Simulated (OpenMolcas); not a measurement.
# BNH3ClO (SMILES NB(O)Cl), step by step, part 2 of 3

OpenMolcas 26.06.

## 5. The energy along one coordinate at SC-NEVPT2(2,2)/ANO-R1 (sfX2C, RICD fitting, pt2 variant SC-NEVPT2) (run 4)

step4.input reads:

```
* BClH3NO NEVPT2
>>> COPY $CurrDir/step2.RasOrb $Project.RasOrb
>>> ForEach K in (1, 2, 3, 4, 5, 6, 7, 8, 9)
&GATEWAY
Coord = $CurrDir/point$K.xyz
Basis = ANO-R1
Group = NoSym
RICD
&SEWARD
&RASSCF
FileOrb = $Project.RasOrb
Spin = 1
Nactel = 2 0 0
Inactive = 19
Ras2 = 2
OrbListing = Nothing
OrbAppear = Compact
&CASPT2
SC-NEVPT2
Frozen = 8
>>> EndDo
```

Started as:

```console
export MOLCAS_MEM=1860
pymolcas step4.input > step4.log
```

Output:

```text
--- Start Module: gateway ---

                                              &GATEWAY

                       available to each process: 1.9 GB of memory, 1 thread

++    Symmetry information:
      ---------------------

                    Character Table for C1

                             E
                    a        1  x, y, xy, Rz, z, xz, Ry, yz, Rx, I
--

++    Basis set information:
      ----------------------

      Basis set label: N.ANO-R...3S2P1D.

      Electronic valence basis set:
      ------------------
      Associated Effective Charge   7.000000 au
      Associated Actual Charge      7.000000 au
      Nuclear Model: Finite nucleus - Gaussian distribution
        Gaussian exponent, Xi/bohr**(-2):  6.28656E+08

      Shell  nPrim  nBasis  Cartesian Spherical Contaminant
         s      13       3        X
         p       8       2        X
         d       4       1                 X

      Basis set label: B.ANO-R...3S2P1D.

      Electronic valence basis set:
      ------------------
      Associated Effective Charge   5.000000 au
      Associated Actual Charge      5.000000 au
      Nuclear Model: Finite nucleus - Gaussian distribution
        Gaussian exponent, Xi/bohr**(-2):  7.11787E+08

      Shell  nPrim  nBasis  Cartesian Spherical Contaminant
         s      12       3        X
         p       7       2        X
         d       3       1                 X

      Basis set label: O.ANO-R...3S2P1D.

      Electronic valence basis set:
      ------------------
      Associated Effective Charge   8.000000 au
      Associated Actual Charge      8.000000 au
      Nuclear Model: Finite nucleus - Gaussian distribution
        Gaussian exponent, Xi/bohr**(-2):  5.86314E+08

      Shell  nPrim  nBasis  Cartesian Spherical Contaminant
         s      13       3        X
         p       8       2        X
         d       4       1                 X

      Basis set label: CL.ANO-R...4S3P1D.

      Electronic valence basis set:
      ------------------
      Associated Effective Charge  17.000000 au
      Associated Actual Charge     17.000000 au
      Nuclear Model: Finite nucleus - Gaussian distribution
        Gaussian exponent, Xi/bohr**(-2):  3.84638E+08

      Shell  nPrim  nBasis  Cartesian Spherical Contaminant
         s      17       4        X
         p      11       3        X
         d       7       1                 X

      Basis set label: H.ANO-R...2S1P.

      Electronic valence basis set:
      ------------------
      Associated Effective Charge   1.000000 au
      Associated Actual Charge      1.000000 au
      Nuclear Model: Finite nucleus - Gaussian distribution
        Gaussian exponent, Xi/bohr**(-2):  2.12482E+09

      Shell  nPrim  nBasis  Cartesian Spherical Contaminant
         s       7       2        X
         p       4       1        X
--

++    Molecular structure info:
      -------------------------

                    ************************************************
                    **** Cartesian Coordinates / bohr, angstrom ****
                    ************************************************

     Center  Label                x              y              z                     x              y              z
        1      N1              -0.873210       1.606173      -0.040213             -0.462083       0.849950      -0.021280
        2      B2               0.115084      -0.544430      -0.157414              0.060900      -0.288100      -0.083300
        3      O3               2.073030      -1.176543       1.384035              1.097000      -0.622600       0.732400
        4      CL4             -1.077144      -2.791314      -2.381811             -0.570000      -1.477100      -1.260400
        5      H5              -2.317150       2.137375      -1.145136             -1.226183       1.131050      -0.605980
        6      H6              -0.257538       2.920477       1.183951             -0.136283       1.545450       0.626520
        7      H7               2.666026      -2.867470       1.117773              1.410800      -1.517400       0.591500

                    ***************************************
                    *    InterNuclear Distances / bohr    *
                    ***************************************

               1 N1            2 B2            3 O3            4 CL4           5 H5            6 H6
    1 N1       0.000000
    2 B2       2.369716        0.000000
    3 O3       4.295617        2.570833        0.000000
    4 CL4      4.986237        3.379029        5.168431        0.000000
    5 H5       1.894200        3.752790        6.054126        5.230579        0.000000
    6 H6       1.898691        3.734125        4.717749        6.783139        3.206229        0.000000
    7 H7       5.820705        3.678304        1.811567        5.124861        7.416284        6.484747

               7 H7
    7 H7       0.000000

                    *******************************************
                    *    InterNuclear Distances / angstrom    *
                    *******************************************

               1 N1            2 B2            3 O3            4 CL4           5 H5            6 H6
    1 N1       0.000000
    2 B2       1.254000        0.000000
    3 O3       2.273143        1.360426        0.000000
    4 CL4      2.638603        1.788105        2.735016        0.000000
    5 H5       1.002367        1.985891        3.203705        2.767903        0.000000
    6 H6       1.004744        1.976014        2.496525        3.589483        1.696663        0.000000
    7 H7       3.080184        1.946475        0.958640        2.711960        3.924529        3.431580

[... 150 lines left out ...]
                                         RASSCF iterations: Energy and convergence statistics
[... 22 lines left out ...]
      conf/sym  11     Coeff  Weight
[... 24 lines left out ...]
      Final state energy(ies):
[... 85 lines left out ...]
      Spin density orbitals for root   1 are written to the SPDORB.1 file
[... 93 lines left out ...]
      Reference energy:        -616.9546934024
[... 16 lines left out ...]
      Total energy:            -617.5273249759
[... 318 lines left out ...]
      Convergence after  9 iterations
[... 16 lines left out ...]
      Natural orbitals and occupation numbers for root  1
[... 23 lines left out ...]
::    RASSCF root number  1 Total energy:   -616.98061776
[... 95 lines left out ...]
 ###    WARNING: User changed nr of frozen orbitals.                         ###
[... 84 lines left out ...]
      Total energy:            -617.5541371351
[... 15 lines left out ...]
      Reference weight:           0.84539
[... 324 lines left out ...]
      Note: transformation to natural orbitals
[... 12 lines left out ...]
      *                                                    Final results                                                     *
[... 20 lines left out ...]
      Von Neumann Entropy (Root   1) =  0.06144
[... 140 lines left out ...]
      Imaginary shift                            0.00
[... 40 lines left out ...]
      Reference weight:           0.84334
[... 27 lines left out ...]
::    SC-NEVPT2 Root  1     Total energy:   -617.54502322
[... 302 lines left out ...]
      printout of CI-coefficients larger than  0.05 for root  1
[... 12 lines left out ...]
++    Final optimization conditions:
[... 46 lines left out ...]
      Dipole Moment (debye):
[... 129 lines left out ...]
 Compute H0 matrices for state    1
[... 29 lines left out ...]
  FINAL SC-NEVPT2 RESULT:
[... 233 lines left out ...]
      Nuclear repulsion energy =  132.45194445
[... 90 lines left out ...]
      energy=    -616.867821
[... 15 lines left out ...]
      RASSCF energy for state  1                   -616.86782053
[... 94 lines left out ...]
      Natural orbitals for root   1 are written to the RASORB.1 file
[... 92 lines left out ...]
  FINAL PC-NEVPT2 RESULT:
[... 15 lines left out ...]
      Reference energy:        -616.8678205252
[... 300 lines left out ...]
                                         RASSCF iterations: Energy and convergence statistics
[... 22 lines left out ...]
      conf/sym  11     Coeff  Weight
[... 24 lines left out ...]
      Final state energy(ies):
[... 85 lines left out ...]
      Spin density orbitals for root   1 are written to the SPDORB.1 file
[... 93 lines left out ...]
      Reference energy:        -616.8033195496
[... 16 lines left out ...]
      Total energy:            -617.3665736087
[... 307 lines left out ...]
      Convergence after 11 iterations
[... 16 lines left out ...]
      Natural orbitals and occupation numbers for root  1
[... 23 lines left out ...]
::    RASSCF root number  1 Total energy:   -616.75641909
[... 94 lines left out ...]
 ###    WARNING: User changed nr of frozen orbitals.                         ###
[... 84 lines left out ...]
      Total energy:            -617.3102933346
[... 15 lines left out ...]
      Reference weight:           0.84350
[... 313 lines left out ...]
      Note: transformation to natural orbitals
[... 12 lines left out ...]
      *                                                    Final results                                                     *
[... 20 lines left out ...]
      Von Neumann Entropy (Root   1) =  1.00000
[... 139 lines left out ...]
      Imaginary shift                            0.00
[... 40 lines left out ...]
      Reference weight:           0.84759
[... 27 lines left out ...]
::    SC-NEVPT2 Root  1     Total energy:   -617.32628500
[... 302 lines left out ...]
      printout of CI-coefficients larger than  0.05 for root  1
[... 12 lines left out ...]
++    Final optimization conditions:
[... 46 lines left out ...]
      Dipole Moment (debye):
[... 11 lines left out ...]
      LoProp population analysis for root number:  1
      -----------------------------------------------

++    LoProp analysis:
      ----------------

++    Static properties:
      ------------------

      LoProp Charges per center

                   N1       B2       O3       CL4      H5       H6       H7
      Nuclear      7.0000   5.0000   8.0000  17.0000   1.0000   1.0000   1.0000
      Electronic  -7.6937  -4.8017  -8.5320 -17.1007  -0.6513  -0.6526  -0.5680

      Total       -0.6937   0.1983  -0.5320  -0.1007   0.3487   0.3474   0.4320
--

      Natural Bond Order analysis for root number:  1

++    Natural Bond Order analysis
      ---------------------------
      Based on LoProp computed density
      -------------------------------------------------------------------------------------
      Atom A       Atom B       Bond Order
      -------------------------------------------------------------------------------------
      NBO located      0.998 non-bonded electrons on atom N1
      NBO located      0.995 non-bonded electrons on atom B2
      NBO located      0.999 non-bonded electrons on atom O3
      NBO located      0.999 non-bonded electrons on atom CL4
      NBO located      1.000 non-bonded electrons on atom CL4
      NBO located      1.000 non-bonded electrons on atom CL4
      NBO located      1.000 non-bonded electrons on atom CL4
      NBO located      1.000 non-bonded electrons on atom CL4
      The remaining   14.012 electrons are to be considered as diffuse
--

--

      Average orbitals are written to the RASORB file
      Natural orbitals for root   1 are written to the RASORB.1 file
      Spin density orbitals for root   1 are written to the SPDORB.1 file

--- Stop Module: rasscf /rc=_RC_ALL_IS_WELL_ ---
--- Module rasscf spent 1 second ---

--- Start Module: caspt2 ---

                                              &CASPT2

                       available to each process: 1.9 GB of memory, 1 thread

 ###############################################################################
 ###    WARNING: User changed nr of frozen orbitals.                         ###
 ###############################################################################

++    Wave function specifications:
      -----------------------------

      Number of closed shell electrons          22
      Number of electrons in active shells       2
      Max number of holes in RAS1 space          0
      Max number of electrons in RAS3 space      0
      Number of inactive orbitals               11
      Number of active orbitals                  2
      Number of secondary orbitals              54
      Spin quantum number                      0.0
      State symmetry                             1
      Number of CSFs                             3
      Number of CASSCF root(s) available         1
      NEVPT2 state passed to geometry opt.       1
      A file JOBMIX will be created
      This is a CASSCF or RASSCF reference function
--

++    Orbital specifications:
      -----------------------

      Symmetry species                           1
                                                 a
      Frozen orbitals                            8
      Inactive orbitals                         11
      Active orbitals                            2
      Secondary orbitals                        54
      Deleted orbitals                           0
      Number of basis functions                 75
--

++    NEVPT2 specifications:
      ----------------------

      Type of calculation                        SS-NEVPT2
      Internal contraction for energies          partially and strongly contracted
                                                 (PC-NEVPT2 and SC-NEVPT2)
      Denominator threshold for SC-NEVPT2        1.00E-09
      Fock operator                              state-specific
      0th-order Hamiltonian                      DYALL
      IPEA shift                                 0.00
      Real shift                                 0.00
      Imaginary shift                            0.00
      The input orbitals will be transformed to quasi-canonical
--

--------------------------------------------------------------------------------
 Estimated memory requirements:
  POLY3 :                   250070
  RHS:                      463976
  SIGMA :                   446020
  PRPCTL:                        0
 Available workspace:    232487062

++ NEVPT2 computation for group   1

********************************************************************************
 Multi-State initialization phase begins for group   1
--------------------------------------------------------------------------------
********************************************************************************
 Compute H0 matrices for state    1
--------------------------------------------------------------------------------
--------------------------------------------------------------------------------
 H0 matrices have been computed.

********************************************************************************
  NEVPT2 EQUATION SOLUTION
--------------------------------------------------------------------------------

  Total nr of NEVPT2 parameters:
   Before reduction:      265346
   After  reduction:      258069

 Variance of |WF0>:       1.9370536130
-----------------------------------------------------------------------------------------------------------------------------

  FINAL PC-NEVPT2 RESULT:

      Reference energy:        -616.7854438363
      E2 (Non-variational):      -0.5428222905
      E2 (Variational):          -0.5428222905
      Total energy:            -617.3282661268
      Residual norm:              0.0000000000
      Reference weight:           0.84757

      Contributions to the PC-NEVPT2 correlation energy
      Active & Virtual Only:         -0.0000228965
      One Inactive Excited:          -0.0637746930
      Two Inactive Excited:          -0.4790247009

  FINAL SC-NEVPT2 RESULT:

      Reference energy:        -616.7854438363
      E2 (Non-variational):      -0.5428224352
      E2 (Variational):          -0.5428224352
      Total energy:            -617.3282662715
      Residual norm:              0.0000000000
      Reference weight:           0.84757

      Contributions to the SC-NEVPT2 correlation energy
      Active & Virtual only:         -0.0000229057
      One Inactive Excited:          -0.0637748148
      Two Inactive Excited:          -0.4790247147

   (Skip denominator check etc. with SC-NEVPT2 wavefunction)

   (Skipping property calculation,
    use PROP keyword to activate)
--

  Total SC-NEVPT2 energies:
::    SC-NEVPT2 Root  1     Total energy:   -617.32826627

  A NEW JOBIPH FILE NAMED 'JOBMIX' IS PREPARED.
********************************************************************************
--- Stop Module: caspt2 /rc=_RC_ALL_IS_WELL_ ---

>>> END FOREACH

.##################.
.# Happy landing! #.
.##################.

    Timing: Wall=53.17 User=46.71 System=6.30
```

Wall time 54 s (1 thread of Arm Neoverse V1, shared host); peak memory 0.084 GiB.

The scan, from its lowest point:

```csv
B2–N1 (Å),energy (kJ/mol)
1.254,70.2
1.393,0.0
1.532,23.7
1.741,131.9
2.020,305.5
2.368,492.2
2.786,640.4
3.343,598.0
4.179,592.8
```

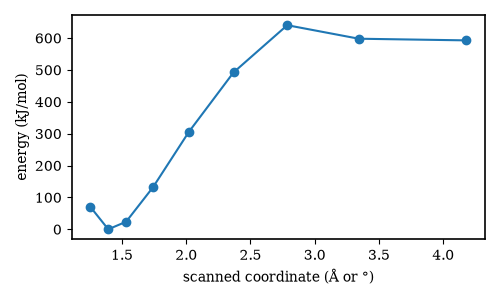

Energy along the scan.

Past 2.79 Å the energy drops again. On a bond that is being broken this is more likely a change to another orbital solution than a real barrier; the points needn't lie on one state.

[end of part 2 of 3]
